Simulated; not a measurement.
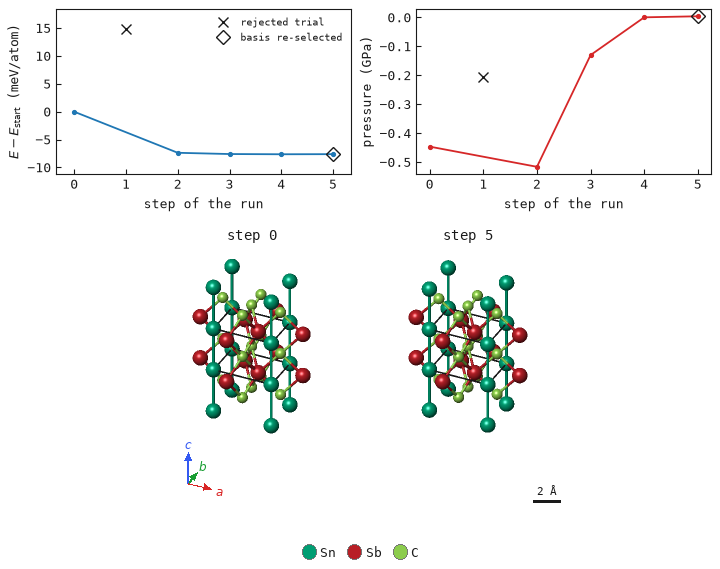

First and last geometry of a relaxation of a crystal of SnSb$_{2}$C$_{3}$ (a generated structure, set up in P6/mmm), with the history of the run. Style: ball-and-stick. Shown: the cell of the calculation, slightly off an axis.

These are results of DFT PBE, scalar-relativistic, plane waves, PAW, not measurements. Set-up: plane-wave cutoff 420 eV; k-point mesh 6 × 6 × 12; occupations gaussian; smearing width 0.1 eV; no spin polarisation; cell and atoms relaxed; force threshold 0.01 eV/Å; at most 80 steps.

Q: What do the curves and the structures tell?

A: It converged. The atoms keep their places relative to the cell (all moves are under 0.005 Å). Cell: a = b 5.973 → 6.025 Å (+0.9 %), c 3.203 → 3.139 Å (−2.0 %). Volume −0.3 %. Near-neighbour distances that change, for instance: Sn–Sn 3.203 → 3.139 Å, C–Sb 2.353 → 2.343 Å. The space group stays P6/mmm (No. 191). After 3 accepted moves (5 points after the start) the energy has fallen by 7.6 meV per atom. All forces vanish by symmetry, so only the cell relaxes. The pressure goes from −0.45 to 0.00 GPa. The line search rejected the trial step at point 1 of the run, counted from 0. At 1 point the geometry stayed and the basis and grid were re-selected for the new cell (energy shift of less than 0.05 meV per atom at most each time). Cost: 53 s on 1 thread of Arm Neoverse V2, with other jobs on the host, peak memory 0.45 GiB.
